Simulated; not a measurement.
**TaO₂: single-point calculation**

System: TaO₂ (P-3m1, 6 atoms in the cell).
Method: DFT PBE+D3(BJ), scalar-relativistic, plane waves, PAW, spin-polarised.

The structure was made by a generator, so it may or may not be a known phase. Figures and captions count atoms from 1; the log counts them from 0 in places.

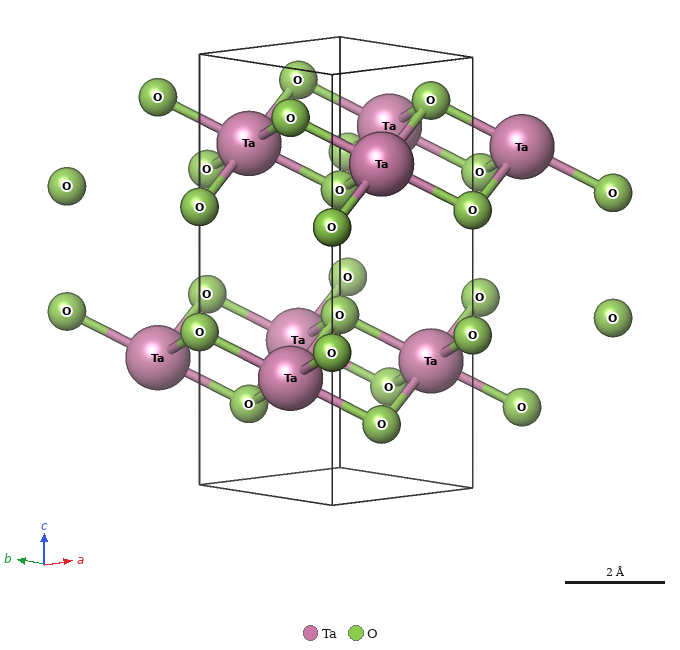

**Figure 1.** The structure as given in the input (ball-and-stick view of the cell of the calculation, repeated 2 × 2 × 1, seen at an oblique angle). An atom can appear more than once, as a periodic image.

Input file
```yaml
crystal:
  lattice:
    - [3.19590919, 0.0, 0.0]
    - [-1.59795459, 2.76773854, 0.0]
    - [0.0, 0.0, 8.98255148]
  atoms:
    - { symbol: Ta, position: [0.66666667, 0.33333333, 0.75], spin: 1.0 }
    - { symbol: Ta, position: [0.33333333, 0.66666667, 0.25], spin: 1.0 }
    - { symbol: O, position: [0.33333333, 0.66666667, 0.85471834] }
    - { symbol: O, position: [0.0, 0.0, 0.64528166] }
    - { symbol: O, position: [0.66666667, 0.33333333, 0.14528166] }
    - { symbol: O, position: [0.0, 0.0, 0.35471834] }
basis:
  ecutwfc: 420
kpoints:
  mp_grid: { grid: [6, 6, 2] }
hamiltonian:
  xc: pbe
  dispersion: d3bj
scf:
  occupations: { method: gaussian, width: 0.1 }
  lower_state_search: "off"
output:
  forces: true
  stress: true
  eigenvalues: true
  populations: true
magnetization:
  spin_polarized: true
```

Launch command:
```bash
dft run input.yaml --threads 1 --pin off --max-ram 2560MiB --backend cpu --events-out ev --progress --plain --runs-dir out
```

Output
```
Engine: dft, x86_64-unknown-linux-gnu
Pseudopotentials: kind: paw
Pseudopotential: Ta, paw, valence charge 13, recommended cutoff 420 eV (normal), Ta.paw
Pseudopotential: O, paw, valence charge 6, recommended cutoff 420 eV (normal), O.paw
Functional definition: PBE
  parameter kappa = 0.804
  parameter beta = 0.06672455060314922
  exchange = pbe_x(kappa = kappa, mu = beta*pi^2/3)
  correlation = pbe_c(beta = beta)
Crystal: 6 atoms, lattice volume = 79.455 Å³
Basis set: ecut = 420 eV, 1591 PW (Γ), exchange–correlation on 48×48×128 points (8 copies of the dense FFT grid, shifted against one another)
Bands: 32, of which v1, the nominal top of the filled ones, is band 25 counted from 1 (24 counted from 0)
Symmetry: 12 space group operations
Space group: P-3m1 (ITA 164), of the structure as read, at distance tolerance 4.3e-5 Å
Magnetic group: BNS 164.85 (UNI 1315), of the structure as read, at distance tolerance 4.3e-5 Å
k-points: 14 of 72
Non-local potential: Ta, projectors of the file, l = 0: 3, l = 1: 2, l = 2: 2, l = 3: 1
Non-local potential: O, projectors of the file, l = 0: 2, l = 1: 2, l = 2: 1
PAW form: soft (Blöchl's): semilocal exchange-correlation on the pseudo side does not see the compensation charge
PAW one-centre angular grid: Ta, 590 points (default); XC on 64 Gauss nodes
PAW one-centre angular grid: O, 110 points (default); XC on 64 Gauss nodes
Initial density: superposition of atomic densities (chi_scale 0.1, normalization cell, long waves kept (reshape's long-wave potential 0.02 eV rms))
Starting moments: Σ|m| = 2 μB on 2 of 6 sites
Initial wavefunctions: pseudopotential atomic-orbital guess
Functional: x = pbe(κ = 0.804, μ = 0.2195149727645171), c = pbe(β = 0.06672455060314922)
SCF iter   1: F=—  HF=-22139.286674 eV  |F-HF|=—  |Δ(HF+E_count)|=         —  Δρ=4.07e-2 (↑2.11e-2 ↓4.07e-2)  dr2=2.40e0  dr2_m=3.08e-1  M=1.426 μB ∫|m|=1.438 μB  β_m=0.30  ethr=3.10e-3  ⟨swp⟩=6.1  Hψ=3776  notcnv=0
preconditioner: auto → Kerker (q_TF=auto, 2.526 Å⁻¹)  [metal: Δε(μ)=0.016 eV  Ē_g=11.229 eV  σ=0.100 eV  W_gap=0.09  n_scr=24 (ndim 8)  ℏωp=24.3 eV  f_vac=0.026  D(μ)=6.03/eV (n_scr^D=64)]
spin=Collinear: Kerker preconditioning applied to the charge; magnetization (m = ρ↑ − ρ↓) channel mixes plain (no charge-response kernel on spin).
SCF iter   2: F=—  HF=-22139.182827 eV  |F-HF|=—  |Δ(HF+E_count)|=   1.04e-1  Δρ=3.02e-2 (↑1.61e-2 ↓3.02e-2)  dr2=1.56e0  dr2_m=1.55e-1  M=1.484 μB ∫|m|=1.496 μB  β_m=0.30  ethr=3.10e-3  ⟨swp⟩=1.0  Hψ=1120  notcnv=0
SCF iter   3: F=—  HF=-22138.801460 eV  |F-HF|=—  |Δ(HF+E_count)|=   3.81e-1  Δρ=1.45e-2 (↑1.45e-2 ↓1.08e-2)  dr2=1.28e-1  dr2_m=9.48e-2  M=1.469 μB ∫|m|=1.489 μB  β_m=0.30  ethr=3.10e-3  ⟨swp⟩=2.1  Hψ=1430  notcnv=0
SCF iter   4: F=—  HF=-22138.844889 eV  |F-HF|=—  |Δ(HF+E_count)|=   4.34e-2  Δρ=1.20e-2 (↑1.20e-2 ↓6.51e-3)  dr2=6.11e-2  dr2_m=5.07e-2  M=1.540 μB ∫|m|=1.560 μB  β_m=0.30  ethr=2.57e-4  ⟨swp⟩=1.9  Hψ=1257  notcnv=0  defer=12
SCF iter   5: F=—  HF=-22138.889944 eV  |F-HF|=—  |Δ(HF+E_count)|=   4.51e-2  Δρ=6.76e-3 (↑6.76e-3 ↓5.95e-3)  dr2=1.20e-2  dr2_m=2.68e-2  M=1.607 μB ∫|m|=1.628 μB  β_m=1.00  ethr=1.22e-4  ⟨swp⟩=2.7  Hψ=1491  notcnv=0  defer=12
SCF iter   6: F=—  HF=-22138.930553 eV  |F-HF|=—  |Δ(HF+E_count)|=   4.06e-2  Δρ=3.11e-3 (↑3.11e-3 ↓2.26e-3)  dr2=3.42e-3  dr2_m=4.22e-3  M=1.779 μB ∫|m|=1.807 μB  β_m=1.00  ethr=2.40e-5  ⟨swp⟩=2.0  Hψ=1604  notcnv=0  defer=14
SCF iter   7: F=—  HF=-22138.941615 eV  |F-HF|=—  |Δ(HF+E_count)|=   1.11e-2  Δρ=2.04e-3 (↑2.04e-3 ↓1.70e-3)  dr2=2.05e-3  dr2_m=1.68e-3  M=1.890 μB ∫|m|=1.924 μB  β_m=1.00  ethr=6.84e-6  ⟨swp⟩=2.0  Hψ=1581  notcnv=0  defer=16
SCF iter   8: F=—  HF=-22138.947922 eV  |F-HF|=—  |Δ(HF+E_count)|=   6.31e-3  Δρ=9.69e-4 (↑9.69e-4 ↓8.91e-4)  dr2=2.19e-4  dr2_m=5.14e-4  M=1.950 μB ∫|m|=1.988 μB  β_m=1.00  ethr=4.09e-6  ⟨swp⟩=2.5  Hψ=1709  notcnv=0  defer=16
SCF iter   9: F=—  HF=-22138.949231 eV  |F-HF|=—  |Δ(HF+E_count)|=   1.31e-3  Δρ=4.58e-4 (↑4.58e-4 ↓4.58e-4)  dr2=5.67e-5  dr2_m=1.28e-4  M=1.975 μB ∫|m|=2.017 μB  β_m=0.30  ethr=4.38e-7  ⟨swp⟩=2.0  Hψ=1555  notcnv=0  defer=16
Mixer restart at iter 9: flushing history
spin-set hold released at iteration 9 (site moments contracting): the magnetisation degrees of freedom join the quasi-Newton model from the next iteration; the mixer history was flushed
SCF iter  10: F=—  HF=-22138.949486 eV  |F-HF|=—  |Δ(HF+E_count)|=   2.55e-4  Δρ=3.80e-4 (↑3.80e-4 ↓3.71e-4)  dr2=3.75e-5  dr2_m=8.84e-5  M=1.977 μB ∫|m|=2.020 μB  β_m=0.65  ethr=1.13e-7  ⟨swp⟩=2.1  Hψ=1267  notcnv=0  defer=31
SCF iter  11: F=—  HF=-22138.949852 eV  |F-HF|=—  |Δ(HF+E_count)|=   3.67e-4  Δρ=9.11e-5 (↑7.78e-5 ↓9.11e-5)  dr2=6.69e-6  dr2_m=4.47e-6  M=1.986 μB ∫|m|=2.032 μB  β_m=0.82  ethr=7.50e-8  ⟨swp⟩=2.2  Hψ=1598  notcnv=0  defer=31
SCF iter  12: F=—  HF=-22138.949851 eV  |F-HF|=—  |Δ(HF+E_count)|=   9.29e-7  Δρ=5.62e-5 (↑5.62e-5 ↓2.54e-5)  dr2=7.13e-6  dr2_m=3.88e-7  M=1.987 μB ∫|m|=2.033 μB  β_m=0.76  ethr=1.34e-8  ⟨swp⟩=2.5  Hψ=1747  notcnv=0  defer=31
SCF iter  13: F=—  HF=-22138.949852 eV  |F-HF|=—  |Δ(HF+E_count)|=   3.48e-7  Δρ=1.02e-5 (↑1.02e-5 ↓8.67e-6)  dr2=1.57e-6  dr2_m=1.67e-8  M=1.987 μB ∫|m|=2.034 μB  β_m=0.88  ethr=1.34e-8  ⟨swp⟩=2.3  Hψ=1260  notcnv=0  defer=31
SCF iter  14: F=—  HF=-22138.949852 eV  |F-HF|=—  |Δ(HF+E_count)|=   3.85e-8  Δρ=8.31e-6 (↑6.37e-6 ↓8.31e-6)  dr2=8.61e-7  dr2_m=1.34e-8  M=1.987 μB ∫|m|=2.034 μB  β_m=0.94  ethr=3.13e-9  ⟨swp⟩=2.1  Hψ=1184  notcnv=0  defer=31
SCF iter  15: F=—  HF=-22138.949852 eV  |F-HF|=—  |Δ(HF+E_count)|=   5.55e-8  Δρ=8.51e-6 (↑7.74e-6 ↓8.51e-6)  dr2=1.80e-7  dr2_m=2.18e-9  M=1.987 μB ∫|m|=2.034 μB  β_m=0.80  ethr=1.72e-9  ⟨swp⟩=2.0  Hψ=1114  notcnv=0  defer=31
iter 16 did not close the SCF: its close was put off for a magnetic moment that had not settled (scf_convergence_deferred on its scf_iter line)
SCF iter  16: F=-22138.949851 eV  HF=-22138.949852 eV  |F-HF|=1.58e-8  |Δ(HF+E_count)|=   3.43e-8  Δρ=3.44e-6 (↑3.44e-6 ↓2.58e-6)  dr2=5.07e-8  dr2_m=1.44e-9  M=1.987 μB ∫|m|=2.034 μB  β_m=0.90  ethr=2.00e-10  ⟨swp⟩=8.4  Hψ=3284  notcnv=0
SCF iter  17: F=-22138.949852 eV  HF=-22138.949852 eV  |F-HF|=2.36e-9  |Δ(HF+E_count)|=   1.36e-8  Δρ=7.50e-7 (↑7.50e-7 ↓6.67e-7)  dr2=4.52e-9  dr2_m=1.69e-11  M=1.987 μB ∫|m|=2.034 μB  ethr=1.01e-10  ⟨swp⟩=2.2  Hψ=2823  notcnv=0
SCF 1 converged in 17 iterations: F = -22138.949852 eV  dr2 = 4.52e-9
  greatest PAW one-centre occupation: 0.999 electrons in one spin orbital (limit 2), on the Ta atom at site 1 (counted from 0), in its partial waves of l = 0
```

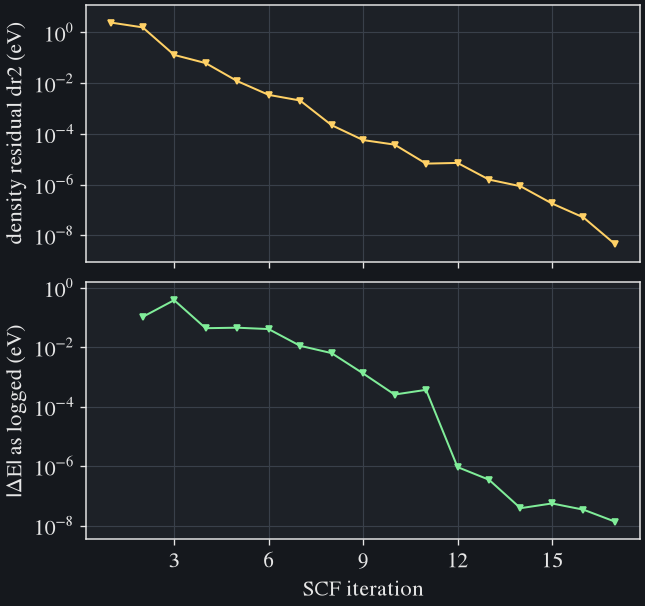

**Figure 2.** Convergence of the self-consistent field: density residual dr2 and size of the energy change against the SCF iteration. The residual falls almost steadily, with no more than small rises.

```
SCF converged after 17 iterations
Magnetization: 1.9871 μB (25.9935 up, 24.0065 down)
Absolute magnetization: 2.0405 μB (∫|ρ↑−ρ↓|, with the PAW one-centre terms)
Spin contamination: 0.0070 ħ² per cell (⟨S²⟩ above its minimum at these occupations)
Per-site moments (μB) at R_I (Å): [(0.412523952398038, 0.8543243934705452), (0.41252395239803796, 0.8543243934705452), (0.026402376506355452, 0.8543243934705452), (0.026638115354999867, 0.8543243934705455), (0.02640237650635547, 0.8543243934705452), (0.026638115354999735, 0.8543243934705452)]
Free energy (F): -22138.949852 eV
Harris-Foulkes:  -22138.949852 eV  (|F-HF|=2.36e-9)
Internal energy: -22138.934267 eV  (E = F + TS)
E sigma→0 (E₀):  -22138.942059 eV
Entropy (-TS):   -0.015585 eV (-2.597 meV/atom)
Fermi energy:    12.354915 eV
--- Per-component energies (eV) ---
  E_band       = -430.629871
  E_kinetic    = 1433.421307
  E_local      = -3550.158159  (includes V_loc(G=0)·N_el)
  E_nonlocal   = 219.764240
  E_hartree    = 1309.052233
  E_xc         = -731.132712
  E_vxc        = -783.378307  (∫ρ·V_xc dr)
  E_paw        = -17425.498790  (= ΣΔE_a)
  E_vpaw       = -368.395230  (= ΣTr[D̂ρ^β])
  E_aug_tail   = 0.010419  (compensation charges beyond the density's cutoff)
  E_ewald      = -3393.105858
  E_disp       = -1.286945  (pairwise vdW)
  E_smearing   = -0.015585  (= −TS)
  E_closure    = 0.000000  (closes the sum)
  Σ components = -22138.949852   (vs F -22138.949852, Δ=0.00e0)
--- Forces (eV/Å), atoms counted from 1 ---
  atom   1  Ta     0.00000000    -0.00000000     0.00877836
  atom   2  Ta    -0.00000000     0.00000000    -0.00877836
  atom   3  O     -0.00000000     0.00000000     0.67355256
  atom   4  O      0.00000000    -0.00000000    -0.24773482
  atom   5  O      0.00000000    -0.00000000    -0.67355256
  atom   6  O     -0.00000000     0.00000000     0.24773482
  max |Σ_I F_I| component: 3.68e-17 eV/Å
--- Stress (GPa, compression-positive) ---
       -2.374107       0.000000       0.000000
        0.000000      -2.374107       0.000000
        0.000000       0.000000       5.999920
  P = ⅓ Tr σ = 0.4172 GPa (4.172 kbar)
--- Band table (eV; the first three rows and the last of 28) ---
  k-point 0 ↑: bands = ["-58.1346", "-58.1345", "-24.7337", "-24.7289", "-24.5818", "-24.5818", "-24.5818", "-24.5818", "-9.6562", "-9.4852", "-7.6008", "-7.3567", "3.7064", "3.7064", "3.7251", "3.7251", "3.7376", "4.9280", "6.4676", "7.5675", "7.5675", "7.6146", "7.6146", "8.0327", "11.7124", "11.7124", "11.7554", "11.7554", "12.6859", "13.1129", "15.4616", "16.7727"]
  k-point 1 ↑: bands = ["-58.1345", "-58.1345", "-24.7315", "-24.7311", "-24.5818", "-24.5818", "-24.5817", "-24.5817", "-9.5902", "-9.5597", "-7.5016", "-7.4482", "3.6849", "3.6849", "3.7484", "3.7484", "4.1445", "4.2511", "7.2748", "7.4658", "7.5231", "7.5231", "7.6589", "7.6589", "11.7326", "11.7326", "11.7336", "11.7336", "12.7051", "13.1851", "15.7266", "15.8905"]
  k-point 2 ↑: bands = ["-58.1274", "-58.1274", "-24.7451", "-24.7449", "-24.7016", "-24.6976", "-24.6130", "-24.6128", "-9.2572", "-9.0871", "-7.8502", "-7.6401", "3.7482", "3.9821", "4.0653", "4.0812", "4.1710", "5.0446", "6.3196", "6.6621", "7.1159", "7.1260", "7.1702", "8.1085", "11.8704", "11.9682", "12.3455", "12.3840", "13.1874", "13.2844", "15.8102", "15.8691"]
  k-point 13 ↓: bands = ["-57.7419", "-57.7419", "-24.6007", "-24.6004", "-24.6004", "-24.6003", "-23.8948", "-23.8948", "-8.1915", "-8.0854", "-8.0854", "-7.9805", "4.5776", "4.5776", "4.6704", "4.8161", "4.8820", "4.8820", "6.3001", "6.6319", "6.6319", "7.2639", "7.2639", "7.3109", "12.8166", "12.8166", "13.7664", "13.8388", "13.8388", "13.9617", "17.3739", "17.3739"]
--- Löwdin populations: 6 sites ---
  site symbol       q [e]    m [muB]
     0     Ta     11.5544     0.9284
     1     Ta     11.5544     0.9284
     2      O      6.6658     0.0240
     3      O      6.6564     0.0236
     4      O      6.6658     0.0240
     5      O      6.6564     0.0236
  spilling = 0.004933 (of n_electrons = 50.000000)
```

File populations.tsv
```
# site	symbol	l	j	q_up	q_dn
# orbitals = lowdin
# n_electrons = 50.000000
# spilling = 0.004933
0	Ta	0_5S	-	0.985858	0.985629
0	Ta	0_6S	-	0.261103	0.217850
0	Ta	1_5P	-	2.994659	2.994596
0	Ta	2_5D	-	1.999798	1.114947
1	Ta	0_5S	-	0.985858	0.985629
1	Ta	0_6S	-	0.261103	0.217850
1	Ta	1_5P	-	2.994659	2.994596
1	Ta	2_5D	-	1.999798	1.114947
2	O	0_2S	-	0.873080	0.869766
2	O	1_2P	-	2.471848	2.451156
3	O	0_2S	-	0.873800	0.870604
3	O	1_2P	-	2.466190	2.445803
4	O	0_2S	-	0.873080	0.869766
4	O	1_2P	-	2.471848	2.451156
5	O	0_2S	-	0.873800	0.870604
5	O	1_2P	-	2.466190	2.445803
```

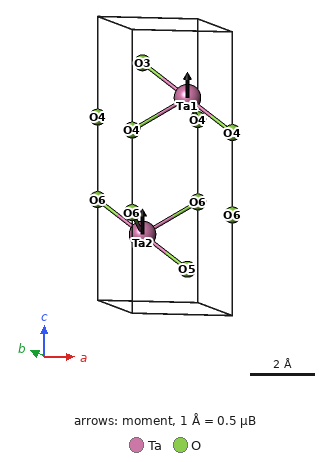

**Figure 3.** Magnetic moments of the sites as black arrows (ball-and-stick view of the cell of the calculation, seen slightly off an axis; atoms are numbered from 1 in the order of the input); small moments hardly show. The run is collinear, so the axis drawn is arbitrary. Site moments: Ta1, Ta2 (0.41 μB). They are counted near the atoms and needn't add up to the moment of the cell.

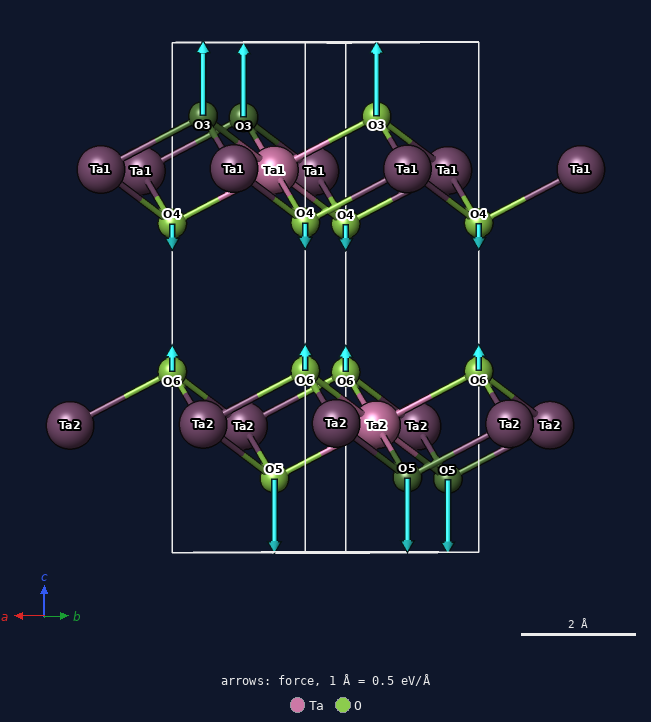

**Figure 4.** Forces on the atoms as teal arrows (ball-and-stick view of the cell of the calculation, seen at an oblique angle; neighbours outside the cell are drawn fainter; atoms are numbered from 1 in the order of the input); the smallest are left out. The largest act on O3, O5 (0.67 eV/Å); O4, O6 (0.25 eV/Å). The geometry is not a stationary point of this energy.

Key numbers

| quantity | value |
| --- | --- |
| outcome | converged |
| space group (tolerance 0.01 Å) | P-3m1 (164) |
| electrons treated | 50 |
| free energy | −22138.9499 eV |
| Fermi energy | 12.355 eV |
| gap on the k-point mesh | none (metallic) |
| net moment of the cell | 1.99 μB |
| integrated absolute moment | 2.04 μB |
| pressure | 0.42 GPa |
| largest force (length of the vector) | 0.674 eV/Å |
| hardware | 1 thread of Intel Xeon @ 2.70GHz, 189 GiB of memory available, shared host |
| wall time | 5.8 s |
| peak memory | 0.39 GiB |

Remarks

Spin–orbit coupling is left out, which matters for Ta.
